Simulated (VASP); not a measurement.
# Cr(100), strained in VASP, part 2 of 4

How does Cr(100), strained behave as a surface?

VASP 6.6.1; PBEsol, spin-polarised from a ferromagnetic start; plane waves and PAW (Cr).

Still holding for the runs below: The magnetic state follows from one typed start and may not be the lowest.

So far: Set-up; Relaxing the slab.

**2. Relaxing the slab (continued)**

The steps of the relaxation:

```
step  energy less that of the first step (eV)  largest force (eV/Å)
   1                                   0.0000                0.9483
   2                                  -0.1306                0.8080
   3                                  -0.3417                0.5530
   4                                  -0.3439                0.6357
   5                                  -0.4224                0.3763
   6                                  -0.4450                0.1150
   7                                  -0.4486                0.0074
```

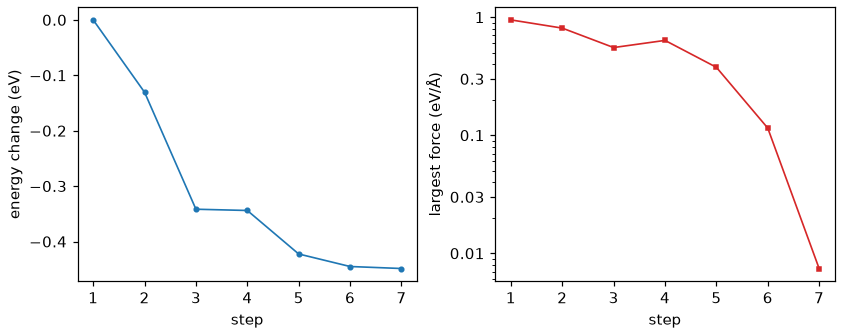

Energy and largest force along the relaxation.

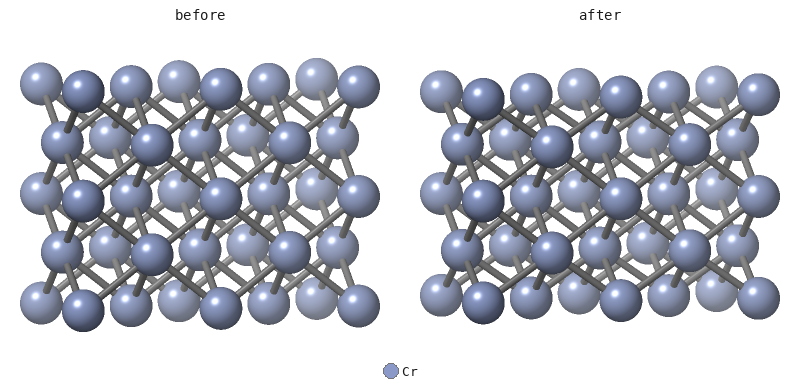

The structure before and after the relaxation, drawn at the same scale.

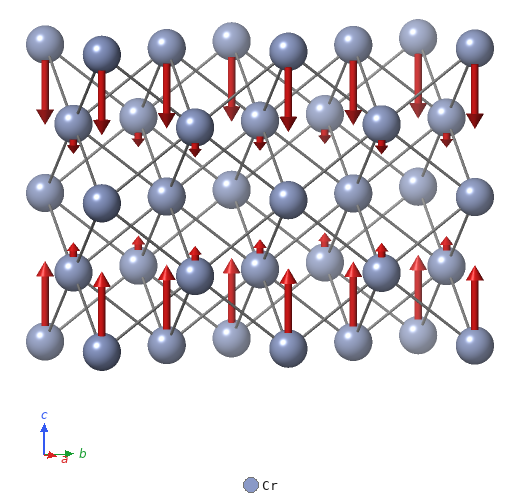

Displacements in the relaxation, exaggerated; the longest in the cell stands for 0.21 Å. 1×2×1 cells are drawn. Some periodic images of atoms are drawn too.

The atoms that moved most (Å):

```
atom     dx     dy      dz  length
 Cr1  0.000  0.000   0.211   0.211
 Cr2  0.000  0.000   0.211   0.211
Cr10  0.000  0.000  -0.211   0.211
 Cr9  0.000  0.000  -0.211   0.211
 Cr3  0.000  0.000   0.047   0.047
 Cr4  0.000  0.000   0.047   0.047
 Cr8  0.000  0.000  -0.047   0.047
 Cr7  0.000  0.000  -0.047   0.047
```

Final coordinates:

```xyz
10
Lattice="3.9050 0.0000 0.0000 0.0000 3.9050 0.0000 0.0000 0.0000 23.9573" Properties=species:S:1:pos:R:3
Cr    0.0000    0.0000    9.2112
Cr    1.9525    1.9525    9.2112
Cr    0.0000    1.9525   10.5363
Cr    1.9525    0.0000   10.5363
Cr    0.0000    0.0000   11.9787
Cr    1.9525    1.9525   11.9787
Cr    0.0000    1.9525   13.4210
Cr    1.9525    0.0000   13.4210
Cr    0.0000    0.0000   14.7462
Cr    1.9525    1.9525   14.7462
```

Numbers from this step:

```yaml
electronic_steps: 115
electrons: 60
free_energy_toten: -95.1720 eV
energy_at_zero_smearing: -95.0222 eV
fermi_energy: -0.1605 eV
moment_of_the_cell_from_the_last_line_of_the_log: 6.63 μB
metallic: yes
dipole_moment: 0, 0, 0 e·Å
```

Spin moment in the PAW sphere by atom:

```
atom  spin moment in the PAW sphere (μB)
 Cr1                                1.99
 Cr2                                1.99
 Cr3                               -0.88
 Cr4                               -0.88
 Cr5                                0.74
 Cr6                                0.74
 Cr7                               -0.88
 Cr8                               -0.88
 Cr9                                1.99
Cr10                                1.99
```

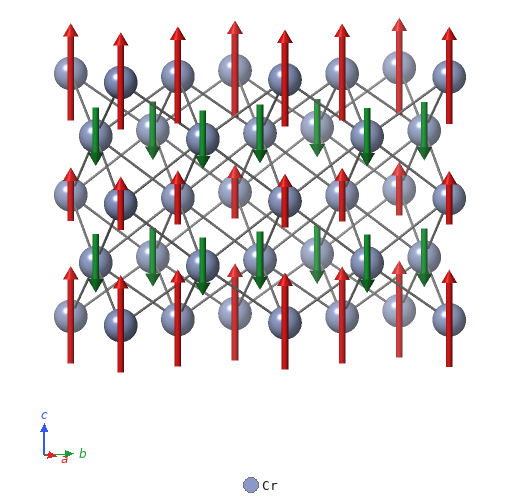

Spin moment in the PAW sphere as arrows, the longest 1.99 μB. Up and down stand for the sign. Arrows give size and sign along the axis of quantisation, drawn up and down the page. Each arrow also spans its atom, so small moments look longer than they are. The two directions have two colours. 1×2×1 cells are drawn. Some periodic images of atoms are drawn too.

The run ended after 7 ionic steps, 0.449 eV below its first step, once the forces on the free atoms met EDIFFG = -0.03.

**3. Potential and states of the slab**

A static run writes the electrostatic potential without exchange and correlation (LVHAR), which is flat in the vacuum and gives the level to count from. The dipole correction cancels the field that unlike faces would set up across the vacuum.

The input, INCAR:

```
SYSTEM = Cr
PREC = Normal
ENCUT = 300
EDIFF = 1E-06
NELM = 120
ISMEAR = -1
SIGMA = 0.1
LREAL = .FALSE.
ALGO = Fast
GGA = PS
NBANDS = 77
ISPIN = 2
MAGMOM = 3 3 3 3 3 3 3 3 3 3
LASPH = .TRUE.
LMAXMIX = 4
LORBIT = 11
LWAVE = .FALSE.
LCHARG = .TRUE.
IDIPOL = 3
LDIPOL = .TRUE.
DIPOL = 0.5 0.5 0.5
LVHAR = .TRUE.
LVACPOTAV = .TRUE.
LELF = .TRUE.
NEDOS = 1500
```

The input, POSCAR:

```
Cr
1.0
    3.9050000000      0.0000000000      0.0000000000
    0.0000000000      3.9050000000      0.0000000000
    0.0000000000      0.0000000000     23.9573297706
Cr
10
Direct
    0.0000000000      0.0000000000      0.3844826760
    0.5000000000      0.5000000000      0.3844826760
    0.0000000000      0.5000000000      0.4397956856
    0.5000000000      0.0000000000      0.4397956856
    0.0000000000      0.0000000000      0.5000000000
    0.5000000000      0.5000000000      0.5000000000
    0.0000000000      0.5000000000      0.5602043144
    0.5000000000      0.0000000000      0.5602043144
    0.0000000000      0.0000000000      0.6155173240
    0.5000000000      0.5000000000      0.6155173240
```

The input, KPOINTS:

```
Automatic mesh
0
Gamma
10 10 1
0 0 0
```

The input, KPOINTS_OPT:

```
Line mode
14
Line-mode
Reciprocal
  0.50000000   0.50000000   0.00000000 M
  0.00000000   0.00000000   0.00000000 GAMMA

  0.00000000   0.00000000   0.00000000 GAMMA
  0.00000000   0.50000000   0.00000000 X

  0.00000000   0.50000000   0.00000000 X
  0.50000000   0.50000000   0.00000000 M
```

Potentials, in the order of the species: Cr (PBE family, release 64).

Launch:

```bash
$ mpirun -np 4 vasp_std
```

Log:

```text
[banner, memory and clock lines left out]
running    4 mpi-ranks, on    1 nodes
 distrk:  each k-point on    4 cores,    1 groups
 distr:  one band on    1 cores,    4 groups

 POSCAR found type information on POSCAR Cr
 POSCAR found :  1 types and      10 ions
 [... a notice as in an earlier step ...]

 LDA part: xc-table for (Slater+PW92), standard interpolation
|                                                                             |
|           W    W    AA    RRRRR   N    N  II  N    N   GGGG   !!!           |
|           W    W   A  A   R    R  NN   N  II  NN   N  G    G  !!!           |
|           W    W  A    A  R    R  N N  N  II  N N  N  G       !!!           |
|           W WW W  AAAAAA  RRRRR   N  N N  II  N  N N  G  GGG   !            |
|           WW  WW  A    A  R   R   N   NN  II  N   NN  G    G                |
|           W    W  A    A  R    R  N    N  II  N    N   GGGG   !!!           |
|                                                                             |
|     The number of bands has been changed from the values supplied in        |
|     The orbitals not found in the WAVECAR file will be initialized with     |
|     random numbers, which is usually adequate. For correlated               |
|     calculations, however, you should redo the groundstate calculation.     |
|     I found NBANDS = 77. Now, NBANDS = 80.                                  |
|                                                                             |

 POSCAR, INCAR and KPOINTS ok, starting setup
 FFT: planning ... GRIDC
 FFT: planning ... GRID_SOFT
 FFT: planning ... GRID
 WAVECAR not read
 entering main loop
       N       E                     dE             d eps       ncg     rms          rms(c)
DAV:   1     0.415936636884E+03    0.41594E+03   -0.15719E+04  6744   0.471E+02
DAV:   2    -0.669926644835E+02   -0.48293E+03   -0.41777E+03  6744   0.159E+02
DAV:   3    -0.102882215590E+03   -0.35890E+02   -0.32815E+02  7344   0.649E+01
DAV:   4    -0.103821190991E+03   -0.93898E+00   -0.93502E+00  7648   0.130E+01
DAV:   5    -0.103841409355E+03   -0.20218E-01   -0.20217E-01  8024   0.162E+00    0.493E+01
RMM:   6    -0.188713229653E+03   -0.84872E+02   -0.15987E+02  8688   0.573E+01    0.991E+01
RMM:   7    -0.663905900996E+02    0.12232E+03   -0.22721E+01  7418   0.219E+01    0.225E+01
RMM:   8    -0.718799938923E+02   -0.54894E+01   -0.32323E+00  7491   0.745E+00    0.213E+01
RMM:   9    -0.711585586213E+02    0.72144E+00   -0.20246E+00  7732   0.541E+00    0.164E+01
RMM:  10    -0.726023166400E+02   -0.14438E+01   -0.15174E+00  7625   0.536E+00    0.225E+01
RMM:  11    -0.701628004154E+02    0.24395E+01   -0.10494E+00  7964   0.470E+00    0.142E+01
RMM:  12    -0.709450348077E+02   -0.78223E+00   -0.14939E+00  8586   0.461E+00    0.881E+00
RMM:  13    -0.735886461943E+02   -0.26436E+01   -0.61340E-01  7799   0.277E+00    0.839E+00
RMM:  14    -0.753976589763E+02   -0.18090E+01   -0.21605E-01  7840   0.124E+00    0.741E+00
RMM:  15    -0.789461674916E+02   -0.35485E+01   -0.38633E-01  8953   0.147E+00    0.537E+00
RMM:  16    -0.854503660028E+02   -0.65042E+01   -0.21698E+00 10316   0.369E+00    0.328E+00
RMM:  17    -0.902934023902E+02   -0.48430E+01   -0.21757E+00 10102   0.262E+00    0.215E+00
RMM:  18    -0.923308137536E+02   -0.20374E+01   -0.68505E-01  9529   0.164E+00    0.120E+00
RMM:  19    -0.934456692272E+02   -0.11149E+01   -0.63552E-01  9668   0.129E+00    0.933E-01
RMM:  20    -0.942057755944E+02   -0.76011E+00   -0.47776E-01  9468   0.103E+00    0.572E-01
RMM:  21    -0.945150723352E+02   -0.30930E+00   -0.24937E-01  9064   0.689E-01    0.376E-01
RMM:  22    -0.946973526634E+02   -0.18228E+00   -0.11955E-01  8977   0.493E-01    0.327E-01
RMM:  23    -0.948157491513E+02   -0.11840E+00   -0.39541E-02  8765   0.323E-01    0.327E-01
RMM:  24    -0.948662720656E+02   -0.50523E-01   -0.14985E-02  8462   0.262E-01    0.276E-01
RMM:  25    -0.948421303948E+02    0.24142E-01   -0.27215E-02  9592   0.334E-01    0.191E-01
RMM:  26    -0.949591784957E+02   -0.11705E+00   -0.22523E-03  8322   0.170E-01    0.148E-01
RMM:  27    -0.951079499787E+02   -0.14877E+00   -0.93382E-03  9286   0.145E-01    0.175E-01
RMM:  28    -0.951544546367E+02   -0.46505E-01   -0.19260E-03  8776   0.121E-01    0.755E-02
RMM:  29    -0.951656785835E+02   -0.11224E-01   -0.30295E-04  8296   0.488E-02    0.631E-02
RMM:  30    -0.951702321808E+02   -0.45536E-02   -0.10435E-04  8388   0.242E-02    0.383E-02
RMM:  31    -0.951714309122E+02   -0.11987E-02   -0.64642E-05  8556   0.161E-02    0.233E-02
RMM:  32    -0.951717698697E+02   -0.33896E-03   -0.33767E-05  8576   0.130E-02    0.101E-02
RMM:  33    -0.951719325692E+02   -0.16270E-03   -0.19931E-05  8421   0.753E-03    0.865E-03
RMM:  34    -0.951719977348E+02   -0.65166E-04   -0.10558E-05  8145   0.649E-03    0.102E-02
RMM:  35    -0.951720371204E+02   -0.39386E-04   -0.33653E-06  7197   0.489E-03    0.588E-03
RMM:  36    -0.951720488304E+02   -0.11710E-04   -0.73794E-07  6572   0.197E-03    0.322E-03
RMM:  37    -0.951720637651E+02   -0.14935E-04   -0.11017E-06  6959   0.214E-03    0.171E-03
RMM:  38    -0.951720726534E+02   -0.88883E-05   -0.49904E-07  6740   0.180E-03    0.893E-04
RMM:  39    -0.951720776246E+02   -0.49712E-05   -0.20244E-07  6333   0.890E-04    0.717E-04
RMM:  40    -0.951720794148E+02   -0.17902E-05   -0.10892E-07  6233   0.880E-04    0.666E-04
RMM:  41    -0.951720804628E+02   -0.10480E-05   -0.21229E-08  5370   0.556E-04    0.465E-04
RMM:  42    -0.951720811868E+02   -0.72404E-06   -0.90722E-09  4772   0.413E-04
|                                                                             |
|           W    W    AA    RRRRR   N    N  II  N    N   GGGG   !!!           |
|           W    W   A  A   R    R  NN   N  II  NN   N  G    G  !!!           |
|           W    W  A    A  R    R  N N  N  II  N N  N  G       !!!           |
|           W WW W  AAAAAA  RRRRR   N  N N  II  N  N N  G  GGG   !            |
|           WW  WW  A    A  R   R   N   NN  II  N   NN  G    G                |
|           W    W  A    A  R    R  N    N  II  N    N   GGGG   !!!           |
|                                                                             |
|     Did not find any points to average over, which means that no vacuum     |
|     field-free region was found. Please increase the size of  your cell     |
|     in the dimension of the dipole correction to obtain accurate            |
|     workfunction values.                                                    |
|                                                                             |

   1 F= -.95172081E+02 E0= -.95022189E+02  d E =-.299784E+00  mag=     6.6241
 Start KPOINTS_OPT (optional k-point list driver)
k-point batch [1-21\42]
       N       E                     dE             ncg
DAV:   1     0.638793270156E+04   -0.60886E+04     6720
DAV:   2    -0.259576275982E+04   -0.89837E+04     6720
DAV:   3    -0.318026856788E+04   -0.58451E+03     7504
DAV:   4    -0.319381891697E+04   -0.13550E+02     7576
DAV:   5    -0.319407798243E+04   -0.25907E+00     8048
DAV:   6    -0.319408697910E+04   -0.89967E-02     7728
DAV:   7    -0.319408751052E+04   -0.53142E-03     8320
DAV:   8    -0.319408753556E+04   -0.25043E-04     6968
DAV:   9    -0.319408753698E+04   -0.14137E-05     5016
DAV:  10    -0.319408753719E+04   -0.21689E-06     4392
k-point batch [22-42\42]
       N       E                     dE             ncg
DAV:   1     0.640534098429E+04   -0.19084E+05     6720
DAV:   2    -0.255122270774E+04   -0.89566E+04     6728
DAV:   3    -0.312203154222E+04   -0.57081E+03     7376
DAV:   4    -0.313528436038E+04   -0.13253E+02     7464
DAV:   5    -0.313554099279E+04   -0.25663E+00     7800
DAV:   6    -0.313554991377E+04   -0.89210E-02     7600
DAV:   7    -0.313555045659E+04   -0.54282E-03     7976
DAV:   8    -0.313555048318E+04   -0.26586E-04     7064
DAV:   9    -0.313555048460E+04   -0.14246E-05     4704
DAV:  10    -0.313555048486E+04   -0.25546E-06     4344
```

The job ended after 3.8 min (4 MPI ranks of AMD EPYC 9R45, shared host; peak memory 1.1 GiB; 14 min of CPU time).

OUTCAR, selected parts (step 3):

```text
The static configuration has the point symmetry D_4h.

 Found     21 irreducible k-points:

   k-points           NKPTS =     21   k-points in BZ     NKDIM =     21   number of bands    NBANDS=     80

   NELECT =      60.0000    total number of electrons

 dipolmoment           0.000000      0.000000      0.000000 electrons x Angstroem

 E-fermi :  -0.1603

 spin component 1
 k-point     1 :       0.0000    0.0000    0.0000
  band No.  band energies     occupation
    ...
     28      -0.8695      0.99917
     29      -0.8543      0.99903
     30      -0.8543      0.99903
     31      -0.4914      0.96479
     32      -0.4580      0.95151
     33       0.2713      0.01318
     34       0.3098      0.00901
     35       0.3978      0.00376
     36       0.6314      0.00036
     37       0.7948      0.00007
    ...

 k-point     2 :       0.1000    0.0000    0.0000
  band No.  band energies     occupation
    ...
     28      -0.9839      0.99974
     29      -0.7721      0.99780
     30      -0.7242      0.99646
     31      -0.3228      0.83550
     32      -0.2314      0.67052
     33      -0.0066      0.17697
     34       0.2804      0.01205
     35       0.3264      0.00764
     36       0.4264      0.00282
     37       0.6367      0.00035
    ...

 k-point     3 :       0.2000    0.0000    0.0000
  band No.  band energies     occupation
    ...
     28      -0.9667      0.99969
     29      -0.8509      0.99900
     30      -0.4519      0.94862
     31      -0.2077      0.61638
     32      -0.1806      0.55065
     33      -0.1494      0.47282
     34      -0.0702      0.28887
     35      -0.0202      0.19768
     36       0.1335      0.05029
     37       0.1562      0.04052
    ...

 k-point     4 :       0.3000    0.0000    0.0000
  band No.  band energies     occupation
    ...
     30      -0.6734      0.99412
     31      -0.6665      0.99371
     32      -0.6008      0.98793
     33      -0.4480      0.94670
     34      -0.2017      0.60206
     35      -0.1147      0.38797
     36      -0.0755      0.29981
     37       0.4580      0.00206
     38       0.4998      0.00136
     39       0.5029      0.00132
    ...

  Total        3.9252734      3.9252734     -0.1400380      0.0000000      0.0000000      0.0000000
  in kB       17.2147215     17.2147215     -0.6141522      0.0000000      0.0000000      0.0000000
  external PRESSURE =      11.2717636 kB  Pullay stress =       0.0000000 kB

 POSITION                                       TOTAL-FORCE (eV/Angst)
 -----------------------------------------------------------------------------------
      0.00000      0.00000      9.21118        -0.000000      0.000000     -0.001301
      1.95250      1.95250      9.21118        -0.000000     -0.000000     -0.001301
      0.00000      1.95250     10.53633         0.000000     -0.000000     -0.003093
      1.95250      0.00000     10.53633         0.000000     -0.000000     -0.003093
      0.00000      0.00000     11.97866         0.000000     -0.000000     -0.000000
      1.95250      1.95250     11.97866         0.000000      0.000000     -0.000000
      0.00000      1.95250     13.42100         0.000000      0.000000      0.003093
      1.95250      0.00000     13.42100         0.000000     -0.000000      0.003093
      0.00000      0.00000     14.74615        -0.000000     -0.000000      0.001301
      1.95250      1.95250     14.74615         0.000000      0.000000      0.001301
 -----------------------------------------------------------------------------------
    total drift:                                0.000000      0.000000      0.000000

  FREE ENERGIE OF THE ION-ELECTRON SYSTEM (eV)
  ---------------------------------------------------
  free  energy   TOTEN  =       -95.1720811868 eV

  energy  without entropy=      -94.8722975852  energy(sigma->0) =      -95.02218939

 vacuum level on the upper side and lower side of the slab         3.721         3.721

 total charge
# of ion       s       p       d       tot
------------------------------------------
    1        0.542   0.492   4.417   5.451
    2        0.542   0.492   4.417   5.451
    3        0.607   0.776   4.582   5.966
    4        0.607   0.776   4.582   5.966
    5        0.586   0.769   4.529   5.884
    6        0.586   0.769   4.529   5.884
    7        0.607   0.776   4.582   5.966
    8        0.607   0.776   4.582   5.966
    9        0.542   0.492   4.417   5.451
   10        0.542   0.492   4.417   5.451
--------------------------------------------------
tot          5.769   6.610  45.055  57.434

 magnetization (x)
# of ion       s       p       d       tot
------------------------------------------
    1        0.023   0.030   1.934   1.987
    2        0.023   0.030   1.934   1.987
    3       -0.014  -0.004  -0.865  -0.882
    4       -0.014  -0.004  -0.865  -0.882
    5        0.006  -0.014   0.752   0.743
    6        0.006  -0.014   0.752   0.743
    7       -0.014  -0.004  -0.865  -0.882
    8       -0.014  -0.004  -0.865  -0.882
    9        0.023   0.030   1.934   1.987
   10        0.023   0.030   1.934   1.987
--------------------------------------------------
tot          0.050   0.076   5.780   5.907

[... 6 parts as in an earlier step ...]

[... 10 further parts left out ...]
```

With spin, VASP writes an ELF for each channel.

This step gave:

```yaml
electronic_steps: 42
free_energy_toten: -95.1721 eV
fermi_energy: -0.1603 eV
moment_of_the_cell_from_the_last_line_of_the_log: 6.62 μB
dos_at_the_fermi_level: 8.974 states/eV/cell
vacuum_levels: 3.721, 3.721 eV
work_functions_of_the_upper_and_lower_face: 3.881, 3.881 eV
```

Spin up. Electronic bands along the path, in eV, zero at the Fermi level; # counts the bands kept:

```
point    #30    #31    #32    #33    #34   #35   #36   #37
    M  -0.32  -0.17  -0.17   0.16   0.16  0.49  0.49  0.49
    Γ  -0.69  -0.33  -0.30   0.43   0.47  0.56  0.79  0.96
    X  -1.08  -0.73  -0.73  -0.70  -0.70  0.18  0.18  0.49
    M  -0.32  -0.17  -0.17   0.16   0.16  0.49  0.49  0.49
```

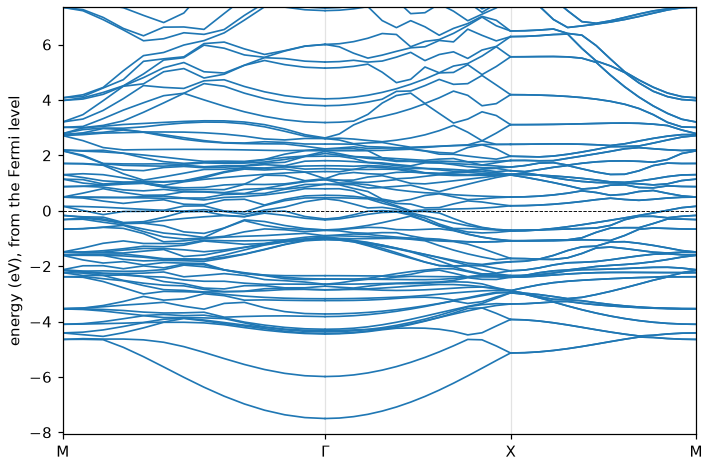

Electronic bands along the path.

The density of states has structure finer than the step of the table below, so its rows give means over 1 eV, whole bins alone (the curve runs from -8.73 to 7.91 eV). Peaks (eV: height): total up -2.3: 10.4, -1.1: 8.71, 1.6: 10.2, 7.6: 4.20; total down -3.1: 7.28, -1.6: 7.80, 1.4: 13.1, 5.8: 3.99; Cr s up -4.1: 1.06; Cr s down -4.3: 0.918, -3.1: 0.869, 5.8: 0.182; Cr p up -2.2: 0.985, 5.1: 0.659, 6.2: 0.640, 7.6: 0.638.

Means over bins of 0.073 eV. Table of density of states by energy, zero at the Fermi level; means over each step; 7 of 8 lines; values in states/eV/cell:

```
energy (eV)  total up  total down  Cr s up  Cr s down  Cr p up  Cr p down  Cr d up
         -8    0.0201      0.0118   0.0183     0.0108   8.6e-4     5.6e-4   3.1e-5
         -7     0.272       0.257    0.235      0.223   0.0244     0.0237  0.00337
         -6     0.528       0.449    0.387      0.334   0.0849     0.0765   0.0304
         -5      1.31        1.15    0.623      0.587    0.213      0.203    0.434
         -4      5.27        3.91    0.935      0.776    0.544      0.438     3.52
         -3      6.80        6.42    0.400      0.623    0.683      0.707     5.45
         -2      8.61        7.02    0.162      0.136    0.867      0.748     7.23
         -1      7.71        6.08    0.105      0.156    0.632      0.914     6.54
          0      5.81        4.14    0.107     0.0563    0.537      0.343     4.57
          1      8.65        10.7   0.0849      0.102    0.478      0.447     7.66
          2      7.90        9.78   0.0896      0.120    0.331      0.414     7.18
          3      3.20        5.12    0.101     0.0801    0.343      0.365     2.34
          4      2.44        2.19    0.140     0.0916    0.422      0.340    0.948
          5      2.72        2.51    0.134      0.121    0.532      0.433    0.771
          6      2.74        2.94   0.0978      0.126    0.546      0.538    0.605
          7      2.55        2.67   0.0817     0.0889    0.444      0.505    0.389
```

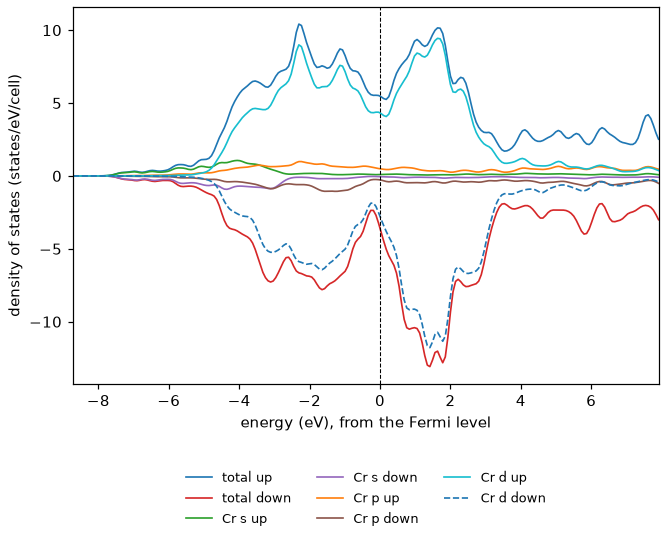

Density of states, plotted against energy. Down spins are drawn negative.

(Part 2 of 4 ends here.)

[Lines on the potential files, build, host, timing and source positions are cut from VASP's logs without a mark.]

[Logs are printed without paths, hosts, clocks, repeated set-up lines and the standing remarks that a program may print on its own settings, such as how far it seeks lower states.]

[Hosts, paths, dates, database ids (printed as entryN), source tags and the programs' standing remarks are cut or masked in the printed files.]

[Runs that stopped without an error message from VASP are left out.]

[In band tables of VASP the shares of atoms and orbitals are scaled to a sum of 1 inside the atoms' spheres.]
